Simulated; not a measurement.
**WS: one candidate structure**

Where does WS go from the start given, hexagonal BN type (P6_3/mmc, No. 194)?

Program: an electronic-structure code. Level of theory: DFT PBE, scalar-relativistic, plane waves, PAW. These are calculated values, not measurements.

1 further run of the same task is left out (set aside as unsound or not needed).

**1. The system as given**

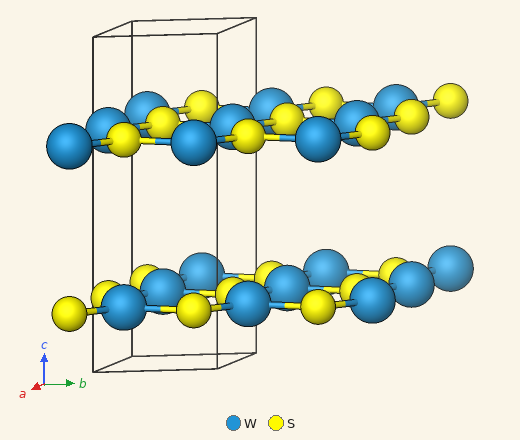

Start, viewed slightly off an axis; tungsten blue, sulfur yellow. 3×3×1 cells are drawn.

As a file:

```
W S
1.0
     3.50381    0.00000    0.00000
    -1.75191    3.03439    0.00000
     0.00000    0.00000    9.32095
W S
2 2
Direct
  0.33333 0.66667 0.25000
  0.66667 0.33333 0.75000
  0.33333 0.66667 0.75000
  0.66667 0.33333 0.25000
```

**2. A first look at the start**

Contents of input.yaml:

```yaml
crystal:
  lattice:
    - [3.5038117899, 0.0, 0.0]
    - [-1.751905895, 3.0343900201, 0.0]
    - [0.0, 0.0, 9.3209538413]
  atoms:
    - { symbol: W, position: [0.3333333333, 0.6666666667, 0.25] }
    - { symbol: W, position: [0.6666666667, 0.3333333333, 0.75] }
    - { symbol: S, position: [0.3333333333, 0.6666666667, 0.75] }
    - { symbol: S, position: [0.6666666667, 0.3333333333, 0.25] }
basis:
  ecutwfc: 420
kpoints:
  mp_grid: { grid: [6, 6, 2] }
hamiltonian:
  xc: pbe
scf:
  occupations: { method: gaussian, width: 0.1 }
  lower_state_search: "off"
output:
  forces: true
  stress: true
  eigenvalues: true
```

The run is started by

```sh
> dft run input.yaml --threads 1 --pin off --max-ram 2560MiB --backend cpu --events-out ev --progress --plain --runs-dir out
```

The program printed (excerpt; [...] marks lines left out):

```text
Warning: RAYON_NUM_THREADS=1 ignored (pool sized by the plan → 1); use --threads N
[...]
Pseudopotentials: kind: paw
Pseudopotential: W, paw, valence charge 14, recommended cutoff 420 eV (normal), W.paw
Pseudopotential: S, paw, valence charge 6, recommended cutoff 420 eV (normal), S.paw
Functional definition: PBE
[...]
Crystal: 4 atoms, lattice volume = 99.100 Å³
Basis set: ecut = 420 eV, 1909 PW (Γ), exchange–correlation on 48×48×128 points (8 copies of the dense FFT grid, shifted against one another)
Bands: 24, of which v1, the nominal top of the filled ones, is band 20 counted from 1 (19 counted from 0)
Symmetry: 24 space group operations
Space group: P63/mmc (ITA 194), of the structure as read, at distance tolerance 4.6e-5 Å
[...]
SCF converged after 6 iterations
Free energy (F): -22564.412021 eV
[...]
E sigma→0 (E₀):  -22564.398201 eV
Entropy (-TS):   -0.027640 eV (-6.910 meV/atom)
Fermi energy:    8.815219 eV
[...]
--- Forces (eV/Å), atoms counted from 1 ---
  atom   1  W      0.00000000     0.00000000     0.00000000
  atom   2  W     -0.00000000     0.00000000     0.00000000
  atom   3  S      0.00000000    -0.00000000     0.00000000
  atom   4  S      0.00000000     0.00000000     0.00000000
[...]
--- Stress (GPa, compression-positive) ---
       64.890461       0.000000       0.000000
        0.000000      64.890461       0.000000
        0.000000       0.000000      -1.213252
  P = ⅓ Tr σ = 42.8559 GPa (428.559 kbar)
--- Band table (eV; the first three rows and the last of 14) ---
[... band rows left out ...]
[...]
```

It took 1.1 s on 1 thread of Intel Xeon Platinum 8488C (Sapphire Rapids), shared host; peak memory 0.41 GiB.

The probe gives pressure 42.9 GPa, largest force 0.00 eV/Å, gap on this mesh none (metal). Stress or forces are large, so a loose relaxation on a coarse mesh comes first.

**3. Coarse relaxation**

Edit input.yaml of step 2 so:

```diff
@@ -23 +23,6 @@
   eigenvalues: true
+relax:
+  adjacent_minimum: "off"
+  f_tol: 0.04
+  max_steps: 70
+  cell: { stress_tol: 0.4 }
```

The run is started by

```sh
> dft run input.yaml --threads 1 --pin off --max-ram 2560MiB --backend cpu --events-out ev --progress --plain --runs-dir out
```

The program printed:

```text
Warning: RAYON_NUM_THREADS=1 ignored (pool sized by the plan → 1); use --threads N
Engine: dft, x86_64-unknown-linux-gnu
Pseudopotentials: kind: paw
Pseudopotential: W, paw, valence charge 14, recommended cutoff 420 eV (normal), W.paw
Pseudopotential: S, paw, valence charge 6, recommended cutoff 420 eV (normal), S.paw
Functional definition: PBE
  parameter kappa = 0.804
  parameter beta = 0.06672455060314922
  exchange = pbe_x(kappa = kappa, mu = beta*pi^2/3)
  correlation = pbe_c(beta = beta)
Crystal: 4 atoms, lattice volume = 99.100 Å³
Basis set: ecut = 420 eV, 1909 PW (Γ), exchange–correlation on 48×48×128 points (8 copies of the dense FFT grid, shifted against one another)
Bands: 24, of which v1, the nominal top of the filled ones, is band 20 counted from 1 (19 counted from 0)
Symmetry: 24 space group operations
Space group: P63/mmc (ITA 194), of the structure as read, at distance tolerance 4.6e-5 Å
k-points: 14 of 72
Non-local potential: W, projectors of the file, l = 0: 3, l = 1: 2, l = 2: 2, l = 3: 1
Non-local potential: S, projectors of the file, l = 0: 2, l = 1: 2, l = 2: 2
PAW form: soft (Blöchl's): semilocal exchange-correlation on the pseudo side does not see the compensation charge
PAW one-centre angular grid: W, 590 points (default); XC on 64 Gauss nodes
PAW one-centre angular grid: S, 110 points (default); XC on 64 Gauss nodes
Initial density: superposition of atomic densities (neutral atoms: chi_scale 0, normalization atom), corrected by the library's trained network
Initial wavefunctions: pseudopotential atomic-orbital guess
Functional: x = pbe(κ = 0.804, μ = 0.2195149727645171), c = pbe(β = 0.06672455060314922)
SCF iter   1: F=—  HF=-22564.438901 eV  |F-HF|=—  |Δ(HF+E_count)|=         —  Δρ=1.51e-2  dr2=1.40e-1  ethr=1.77e-3  ⟨swp⟩=5.6  Hψ=1641  notcnv=0
preconditioner: auto → LDOS  [insulator: Δε(μ)=0.153 eV  Ē_g=7.486 eV  σ=0.100 eV  W_gap=0.50  n_scr=24 (ndim 8)  ℏωp=18.3 eV  f_vac=0.155  D(μ)=5.35/eV (n_scr^D=50)  ε∞_Penn≈7.0  β→1.0]
SCF iter   2: F=—  HF=-22564.408048 eV  |F-HF|=—  |Δ(HF+E_count)|=   3.09e-2  Δρ=2.96e-3  dr2=5.31e-3  ethr=3.51e-4  ⟨swp⟩=2.2  Hψ=640  notcnv=0
SCF iter   3: F=—  HF=-22564.411786 eV  |F-HF|=—  |Δ(HF+E_count)|=   3.74e-3  Δρ=6.85e-4  dr2=7.20e-4  ethr=1.33e-5  ⟨swp⟩=2.3  Hψ=574  notcnv=0
SCF iter   4: F=—  HF=-22564.411863 eV  |F-HF|=—  |Δ(HF+E_count)|=   7.74e-5  Δρ=1.72e-4  dr2=2.84e-5  ethr=1.80e-6  ⟨swp⟩=2.6  Hψ=547  notcnv=0
SCF iter   5: F=—  HF=-22564.412021 eV  |F-HF|=—  |Δ(HF+E_count)|=   1.57e-4  Δρ=5.80e-5  dr2=3.09e-6  ethr=7.11e-8  ⟨swp⟩=2.1  Hψ=528  notcnv=0
SCF iter   6: F=-22564.412021 eV  HF=-22564.412021 eV  |F-HF|=1.04e-7  |Δ(HF+E_count)|=   4.22e-7  Δρ=6.79e-6  dr2=3.52e-8  ethr=2.50e-10  ⟨swp⟩=4.8  Hψ=1672  notcnv=0
SCF 1 converged in 6 iterations: F = -22564.412021 eV  dr2 = 3.52e-8
relax step   1: F+E_penalty+E_count = -22564.41202106 eV  Δ(F+E_penalty+E_count) = +0.000e0 eV  max|allowed force component| = 1.330e-16 eV/Å  Δτ_max = 0.0000 Å  P = +42.856 GPa  Ω = 99.100 Å³  (6 SCF iters, dr2 threshold 1.00e-7 eV, accepted)
Crystal: 4 atoms, lattice volume = 108.860 Å³
Basis set: ecut = 420 eV, 2107 PW (Γ), exchange–correlation on 48×48×128 points (8 copies of the dense FFT grid, shifted against one another)
Initial density: handed on by an earlier stage of this run
Initial wavefunctions: those handed on with the density
iter 1 solved again at ethr=1.04e-3 eV; its pass at ethr=3.10e-3 eV (dr2=4.14e-1 eV) is discarded
SCF iter   1: F=—  HF=-22567.301802 eV  |F-HF|=—  |Δ(HF+E_count)|=         —  Δρ=1.40e-2  dr2=4.16e-1  ethr=1.04e-3  ⟨swp⟩=1.0  Hψ=2093  notcnv=0
preconditioner: auto → LDOS  [metal: Δε(μ)=0.003 eV  Ē_g=6.835 eV  σ=0.100 eV  W_gap=0.02  n_scr=24 (ndim 8)  ℏωp=17.4 eV  f_vac=0.154  D(μ)=10.75/eV (n_scr^D=150)  β→1.0]
SCF iter   2: F=—  HF=-22567.221073 eV  |F-HF|=—  |Δ(HF+E_count)|=   8.07e-2  Δρ=1.41e-2  dr2=1.93e-1  ethr=1.04e-3  ⟨swp⟩=3.1  Hψ=610  notcnv=0
SCF iter   3: F=—  HF=-22567.183301 eV  |F-HF|=—  |Δ(HF+E_count)|=   3.78e-2  Δρ=1.85e-3  dr2=5.64e-3  ethr=4.82e-4  ⟨swp⟩=3.1  Hψ=699  notcnv=0
SCF iter   4: F=—  HF=-22567.182964 eV  |F-HF|=—  |Δ(HF+E_count)|=   3.36e-4  Δρ=7.72e-4  dr2=8.02e-4  ethr=1.41e-5  ⟨swp⟩=2.0  Hψ=473  notcnv=0
SCF iter   5: F=—  HF=-22567.182946 eV  |F-HF|=—  |Δ(HF+E_count)|=   1.78e-5  Δρ=2.50e-4  dr2=1.20e-4  ethr=2.00e-6  ⟨swp⟩=2.0  Hψ=473  notcnv=0
SCF iter   6: F=—  HF=-22567.183151 eV  |F-HF|=—  |Δ(HF+E_count)|=   2.05e-4  Δρ=5.15e-5  dr2=2.44e-6  ethr=3.01e-7  ⟨swp⟩=2.0  Hψ=462  notcnv=0
SCF iter   7: F=-22567.183152 eV  HF=-22567.183152 eV  |F-HF|=3.00e-8  |Δ(HF+E_count)|=   6.20e-7  Δρ=1.03e-5  dr2=1.16e-7  ethr=1.00e-9  ⟨swp⟩=6.9  Hψ=1627  notcnv=0
SCF 2 converged in 7 iterations: F = -22567.183152 eV  dr2 = 1.16e-7
relax step   2: F+E_penalty+E_count = -22567.18315184 eV  Δ(F+E_penalty+E_count) = -2.771e0 eV  max|allowed force component| = 2.822e-16 eV/Å  Δτ_max = 0.0000 Å  P = +17.992 GPa  Ω = 108.860 Å³  energy of the carried Pulay correction = -2.043e-3 eV  (7 SCF iters, dr2 threshold 4.00e-7 eV, accepted)
Crystal: 4 atoms, lattice volume = 111.489 Å³
Basis set: ecut = 420 eV, 2201 PW (Γ), exchange–correlation on 48×48×128 points (8 copies of the dense FFT grid, shifted against one another)
iter 1 solved again at ethr=3.66e-4 eV; its pass at ethr=3.10e-3 eV (dr2=1.46e-1 eV) is discarded
SCF iter   1: F=—  HF=-22568.221625 eV  |F-HF|=—  |Δ(HF+E_count)|=         —  Δρ=9.13e-3  dr2=1.48e-1  ethr=3.66e-4  ⟨swp⟩=1.0  Hψ=2085  notcnv=0
preconditioner: auto → LDOS  [metal: Δε(μ)=0.006 eV  Ē_g=6.500 eV  σ=0.100 eV  W_gap=0.03  n_scr=24 (ndim 8)  ℏωp=17.2 eV  f_vac=0.067  D(μ)=9.45/eV (n_scr^D=112)  β→1.0]
SCF iter   2: F=—  HF=-22568.207825 eV  |F-HF|=—  |Δ(HF+E_count)|=   1.38e-2  Δρ=1.02e-2  dr2=1.19e-1  ethr=3.66e-4  ⟨swp⟩=2.3  Hψ=609  notcnv=0
SCF iter   3: F=—  HF=-22568.181626 eV  |F-HF|=—  |Δ(HF+E_count)|=   2.62e-2  Δρ=1.03e-3  dr2=1.73e-3  ethr=2.97e-4  ⟨swp⟩=2.7  Hψ=639  notcnv=0
SCF iter   4: F=—  HF=-22568.181634 eV  |F-HF|=—  |Δ(HF+E_count)|=   7.52e-6  Δρ=4.20e-4  dr2=2.14e-4  ethr=4.31e-6  ⟨swp⟩=2.0  Hψ=487  notcnv=0
SCF iter   5: F=—  HF=-22568.181920 eV  |F-HF|=—  |Δ(HF+E_count)|=   2.86e-4  Δρ=1.29e-4  dr2=3.47e-5  ethr=5.35e-7  ⟨swp⟩=2.0  Hψ=489  notcnv=0
SCF iter   6: F=—  HF=-22568.181922 eV  |F-HF|=—  |Δ(HF+E_count)|=   1.95e-6  Δρ=2.38e-5  dr2=7.16e-7  ethr=8.67e-8  ⟨swp⟩=2.0  Hψ=479  notcnv=0
SCF iter   7: F=-22568.181922 eV  HF=-22568.181922 eV  |F-HF|=2.03e-8  |Δ(HF+E_count)|=   2.38e-7  Δρ=4.52e-6  dr2=3.22e-8  ethr=1.00e-9  ⟨swp⟩=5.5  Hψ=1377  notcnv=0
SCF 3 converged in 7 iterations: F = -22568.181922 eV  dr2 = 3.22e-8
relax step   3: F+E_penalty+E_count = -22568.18192204 eV  Δ(F+E_penalty+E_count) = -9.988e-1 eV  max|allowed force component| = 2.405e-16 eV/Å  Δτ_max = 0.0000 Å  P = +4.953 GPa  Ω = 111.489 Å³  energy of the carried Pulay correction = -2.757e-3 eV  (7 SCF iters, dr2 threshold 4.00e-7 eV, accepted)
[... from here on, the SCF cycles and remarks between the steps are left out ...]
relax step   4: F+E_penalty+E_count = -22568.40712919 eV  Δ(F+E_penalty+E_count) = -2.252e-1 eV  max|allowed force component| = 7.401e-17 eV/Å  Δτ_max = 0.0000 Å  P = +0.313 GPa  Ω = 109.190 Å³  energy of the carried Pulay correction = -2.498e-3 eV  (6 SCF iters, dr2 threshold 4.00e-7 eV, accepted)
relax step   5: F+E_penalty+E_count = -22568.55069906 eV  Δ(F+E_penalty+E_count) = -1.436e-1 eV  max|allowed force component| = 1.342e-16 eV/Å  Δτ_max = 0.0000 Å  P = -1.627 GPa  Ω = 104.616 Å³  energy of the carried Pulay correction = -1.758e-3 eV  (6 SCF iters, dr2 threshold 4.00e-7 eV, accepted)
relax step   6: F+E_penalty+E_count = -22568.73563714 eV  Δ(F+E_penalty+E_count) = -1.849e-1 eV  max|allowed force component| = 2.174e-16 eV/Å  Δτ_max = 0.0000 Å  P = -2.635 GPa  Ω = 99.164 Å³  energy of the carried Pulay correction = -7.811e-4 eV  (6 SCF iters, dr2 threshold 4.00e-7 eV, accepted)
relax step   7: F+E_penalty+E_count = -22569.01886383 eV  Δ(F+E_penalty+E_count) = -2.832e-1 eV  max|allowed force component| = 2.961e-16 eV/Å  Δτ_max = 0.0000 Å  P = -3.443 GPa  Ω = 93.539 Å³  energy of the carried Pulay correction = +3.062e-4 eV  (6 SCF iters, dr2 threshold 4.00e-7 eV, accepted)
relax step   8: F+E_penalty+E_count = -22569.47981918 eV  Δ(F+E_penalty+E_count) = -4.610e-1 eV  max|allowed force component| = 2.544e-16 eV/Å  Δτ_max = 0.0000 Å  P = -4.331 GPa  Ω = 88.011 Å³  energy of the carried Pulay correction = +1.448e-3 eV  (6 SCF iters, dr2 threshold 4.00e-7 eV, accepted)
relax step   9: F+E_penalty+E_count = -22570.13568176 eV  Δ(F+E_penalty+E_count) = -6.559e-1 eV  max|allowed force component| = 7.864e-17 eV/Å  Δτ_max = 0.0000 Å  P = -4.864 GPa  Ω = 82.458 Å³  energy of the carried Pulay correction = +2.673e-3 eV  (6 SCF iters, dr2 threshold 4.00e-7 eV, accepted)
relax step  10: F+E_penalty+E_count = -22570.84713673 eV  Δ(F+E_penalty+E_count) = -7.115e-1 eV  max|allowed force component| = 1.804e-16 eV/Å  Δτ_max = 0.0000 Å  P = -4.382 GPa  Ω = 76.985 Å³  energy of the carried Pulay correction = +3.964e-3 eV  (6 SCF iters, dr2 threshold 4.00e-7 eV, accepted)
relax step  11: F+E_penalty+E_count = -22571.24857402 eV  Δ(F+E_penalty+E_count) = -4.014e-1 eV  max|allowed force component| = 1.110e-16 eV/Å  Δτ_max = 0.0000 Å  P = +0.863 GPa  Ω = 71.259 Å³  energy of the carried Pulay correction = +5.423e-3 eV  (6 SCF iters, dr2 threshold 4.00e-7 eV, accepted)
relax step  12: F+E_penalty+E_count = -22571.25145011 eV  Δ(F+E_penalty+E_count) = -2.876e-3 eV  max|allowed force component| = 2.544e-16 eV/Å  Δτ_max = 0.0000 Å  P = +1.153 GPa  Ω = 70.927 Å³  energy of the carried Pulay correction = +5.502e-3 eV  (6 SCF iters, dr2 threshold 4.00e-7 eV, accepted)
relax step  13: F+E_penalty+E_count = -22571.25325500 eV  Δ(F+E_penalty+E_count) = -1.805e-3 eV  max|allowed force component| = 1.365e-16 eV/Å  Δτ_max = 0.0000 Å  P = +0.100 GPa  Ω = 71.413 Å³  energy of the carried Pulay correction = +5.364e-3 eV  (6 SCF iters, dr2 threshold 4.00e-7 eV, accepted)
Basis set: ecut = 420 eV, 1409 PW (Γ), exchange–correlation on 54×54×72 points (8 copies of the dense FFT grid, shifted against one another)
Initial wavefunctions: pseudopotential atomic-orbital guess (no wavefunctions were taken with the density)
iter 1 solved again at ethr=2.90e-8 eV; its pass at ethr=3.10e-3 eV (dr2=1.16e-5 eV) is discarded
SCF iter   1: F=—  HF=-22571.260291 eV  |F-HF|=—  |Δ(HF+E_count)|=         —  Δρ=3.47e-4  dr2=7.91e-6  ethr=2.90e-8  ⟨swp⟩=3.9  Hψ=2580  notcnv=0
preconditioner: auto → Kerker (q_TF=auto, 2.477 Å⁻¹)  [metal: Δε(μ)=0.082 eV  Ē_g=7.284 eV  σ=0.100 eV  W_gap=0.40  n_scr=22 (ndim 8)  ℏωp=21.5 eV  f_vac=0.000  D(μ)=2.36/eV (n_scr^D=22)]
SCF iter   2: F=—  HF=-22571.260475 eV  |F-HF|=—  |Δ(HF+E_count)|=   1.84e-4  Δρ=1.84e-4  dr2=2.24e-6  ethr=1.98e-8  ⟨swp⟩=2.1  Hψ=499  notcnv=0
SCF iter   3: F=—  HF=-22571.260527 eV  |F-HF|=—  |Δ(HF+E_count)|=   5.17e-5  Δρ=5.91e-6  dr2=6.46e-9  ethr=5.60e-9  ⟨swp⟩=2.2  Hψ=560  notcnv=0
iter 4 did not close the SCF: its close was put off for the readings that it lacked (scf_convergence_deferred on its scf_iter line)
SCF iter   4: F=-22571.260527 eV  HF=-22571.260527 eV  |F-HF|=3.64e-12  |Δ(HF+E_count)|=   2.97e-8  Δρ=7.37e-7  dr2=1.92e-10  ethr=1.61e-11  ⟨swp⟩=2.0  Hψ=566  notcnv=0
iter 5 did not close the SCF: its close was put off for the readings that it lacked (scf_convergence_deferred on its scf_iter line)
SCF iter   5: F=-22571.260527 eV  HF=-22571.260527 eV  |F-HF|=3.64e-12  |Δ(HF+E_count)|=  1.82e-11  Δρ=1.26e-7  dr2=1.02e-11  ethr=1.00e-12  ⟨swp⟩=2.0  Hψ=564  notcnv=0
SCF iter   6: F=-22571.260527 eV  HF=-22571.260527 eV  |F-HF|=0.00e0  |Δ(HF+E_count)|=  3.64e-12  Δρ=3.36e-8  dr2=1.12e-12  ethr=1.00e-12  ⟨swp⟩=1.2  Hψ=731  notcnv=0
SCF 14 converged in 6 iterations: F = -22571.260527 eV  dr2 = 1.12e-12
relax step  14: F+E_penalty+E_count = -22571.26052721 eV  Δ(F+E_penalty+E_count) = -7.272e-3 eV  max|allowed force component| = 7.401e-17 eV/Å  Δτ_max = 0.0000 Å  P = +0.229 GPa  Ω = 71.413 Å³  stress off target by 3.48e-1 GPa  SCF on the basis re-selected at this cell (its energy is not comparable with the rows above)  (6 SCF iters)
basis re-selected at this cell: Δ(F+E_penalty+E_count) = -7.272e-3 eV, ΔP = +0.130 GPa vs the last step (what re-selecting the basis moved, of the pressure what is left beyond the Pulay correction that the steps carried, after the strain that the cell walked since its last selection, with what the two solves' SCF thresholds leave and, on support functions, any second-order correction that the steps lacked; it is no measure of the basis error at this ecutwfc). The dense FFT grid was sized anew with the basis: this SCF ran on 27×27×36 points, the steps before it on 24×24×64, so part of this shift can come from that change (see relax.cell in the input reference). This SCF's stress stands 3.48e-1 GPa from its target on what of the cell is left free (relax.cell.stress_tol is 4.00e-1 GPa) and its largest allowed force component is 7.40e-17 eV/Å (relax.f_tol is 4.00e-2 eV/Å): within both
SCF converged after 6 iterations
Free energy (F): -22571.260527 eV
Harris-Foulkes:  -22571.260527 eV  (|F-HF|=0.00e0)
Internal energy: -22571.248746 eV  (E = F + TS)
E sigma→0 (E₀):  -22571.254637 eV
Entropy (-TS):   -0.011781 eV (-2.945 meV/atom)
Fermi energy:    14.498424 eV
--- Per-component energies (eV) ---
  E_band       = -327.339173
  E_kinetic    = 1126.316196
  E_local      = -2192.979191  (includes V_loc(G=0)·N_el)
  E_nonlocal   = 61.078327
  E_hartree    = 797.310540
  E_xc         = -728.426481
  E_vxc        = -653.334977  (∫ρ·V_xc dr)
  E_paw        = -18327.948342  (= ΣΔE_a)
  E_vpaw       = -263.040504  (= ΣTr[D̂ρ^β])
  E_aug_tail   = -0.000118  (compensation charges beyond the density's cutoff)
  E_ewald      = -3306.599678
  E_smearing   = -0.011781  (= −TS)
  E_closure    = 0.000000  (closes the sum)
  Σ components = -22571.260527   (vs F -22571.260527, Δ=0.00e0)
--- Forces (eV/Å), atoms counted from 1 ---
  atom   1  W     -0.00000000    -0.00000000     0.00000000
  atom   2  W      0.00000000     0.00000000     0.00000000
  atom   3  S     -0.00000000    -0.00000000     0.00000000
  atom   4  S      0.00000000     0.00000000     0.00000000
  max |Σ_I F_I| component: 3.08e-33 eV/Å
--- Stress (GPa, compression-positive) ---
        0.348319      -0.000000       0.000000
       -0.000000       0.348319       0.000000
        0.000000       0.000000      -0.008200
  P = ⅓ Tr σ = 0.2295 GPa (2.295 kbar)
--- Band table (eV; the first three rows and the last of 14) ---
  k-point 0: bands = ["-59.8106", "-59.8033", "-24.1915", "-24.1894", "-24.1894", "-24.1454", "-24.1454", "-24.0465", "-1.8366", "-0.6021", "7.7668", "7.8303", "7.8303", "8.0475", "8.0475", "11.4352", "12.3836", "12.3836", "12.6633", "15.1063", "15.1063", "15.4327", "15.8272", "17.5604"]
  k-point 1: bands = ["-59.8069", "-59.8069", "-24.1674", "-24.1674", "-24.1674", "-24.1674", "-24.1213", "-24.1213", "-1.0658", "-1.0658", "7.6950", "7.6950", "7.7899", "7.7899", "7.7899", "7.7899", "14.2298", "14.2298", "14.2298", "14.2298", "15.6788", "15.6788", "18.6382", "18.6382"]
  k-point 2: bands = ["-59.8100", "-59.8036", "-24.1986", "-24.1938", "-24.1822", "-24.1581", "-24.1458", "-24.0543", "-1.6175", "-0.4962", "7.5997", "7.8133", "7.8972", "8.0126", "8.4108", "10.4560", "12.1427", "12.8481", "13.3149", "15.3236", "15.3856", "15.6438", "16.3861", "16.8396"]
  k-point 13: bands = ["-59.8062", "-59.8062", "-24.2368", "-24.2368", "-24.1897", "-24.1897", "-24.0852", "-24.0852", "-0.1968", "-0.1968", "6.4423", "6.4423", "8.6641", "8.6641", "8.7192", "8.7192", "12.0961", "12.0961", "14.0749", "14.0749", "15.3598", "15.3598", "15.7935", "15.7935"]
--- Relaxed structure (13 steps of the walk, 13 accepted, 1 SCFs on fresh bases) ---
  F+E_penalty+E_count = -22571.26052721 eV   max|allowed force component| = 7.401e-17 eV/Å   (the final SCF, on the basis selected at the relaxed cell)
  cell:  # Å, volume = 71.4126 Å³
    - [3.9814429199565864, 3.2802820311757147e-11, 0.0]
    - [-1.9907214600067011, 3.4480307123836957, 0.0]
    - [0.0, 0.0, 5.201912133412584]
  atoms:
    - { symbol: W, position: [0.33333333333333326, 0.6666666666666665, 0.24999999999999994] }
    - { symbol: W, position: [0.6666666666666665, 0.3333333333333332, 0.7499999999999999] }
    - { symbol: S, position: [0.33333333333333326, 0.6666666666666665, 0.7499999999999999] }
    - { symbol: S, position: [0.6666666666666665, 0.3333333333333332, 0.24999999999999994] }
```

Wall time 17 s (1 thread of Intel Xeon Platinum 8488C (Sapphire Rapids), shared host); peak memory 0.43 GiB.

The steps of the relaxation:

```csv
step,energy from step 1 (eV/cell),largest force component (eV/Å),pressure (GPa),volume (Å³)
1,0.0000,0.0000,42.86,99.10
2,-2.7711,0.0000,17.99,108.86
3,-3.7699,0.0000,4.95,111.49
4,-3.9951,0.0000,0.31,109.19
5,-4.1387,0.0000,-1.63,104.62
6,-4.3236,0.0000,-2.63,99.16
7,-4.6068,0.0000,-3.44,93.54
8,-5.0678,0.0000,-4.33,88.01
9,-5.7237,0.0000,-4.86,82.46
10,-6.4351,0.0000,-4.38,76.98
11,-6.8366,0.0000,0.86,71.26
12,-6.8394,0.0000,1.15,70.93
13,-6.8412,0.0000,0.10,71.41
14,-6.8485,0.0000,0.23,71.41
```

Step 1 is the start. Step 14 repeats the geometry before it on a plane-wave basis chosen anew for that cell, so its energy need not be comparable with the rows above.

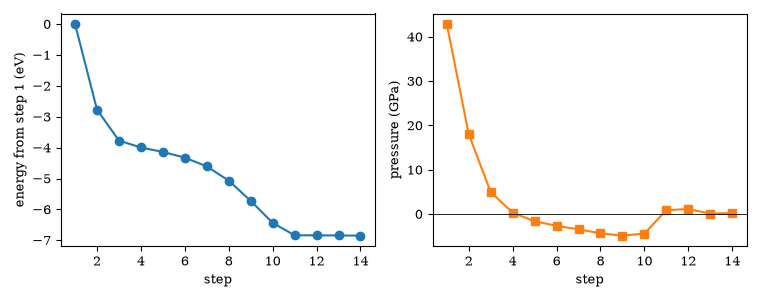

Energy and pressure along the relaxation.

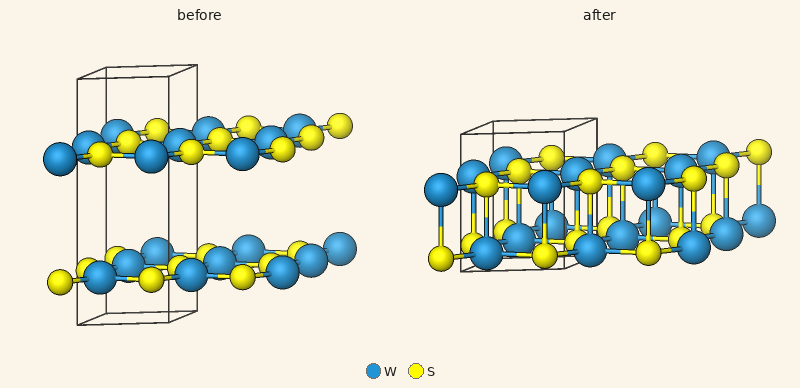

Before and after, at one scale.

|  | before | after | change |
| --- | --- | --- | --- |
| a (Å) | 3.504 | 3.981 | +13.6 % |
| b (Å) | 3.504 | 3.981 | +13.6 % |
| c (Å) | 9.321 | 5.202 | -44.2 % |
| volume (Å³/atom) | 24.77 | 17.85 | -27.9 % |
| shortest distance (Å) | 2.023 | 2.299 | +13.6 % |
| space group (0.01 Å) | P6_3/mmc | P6_3/mmc | same |

Forces and stress were held to the start's 24 operations: a distortion of lower symmetry was not tested.

[end of part 1 of 3]
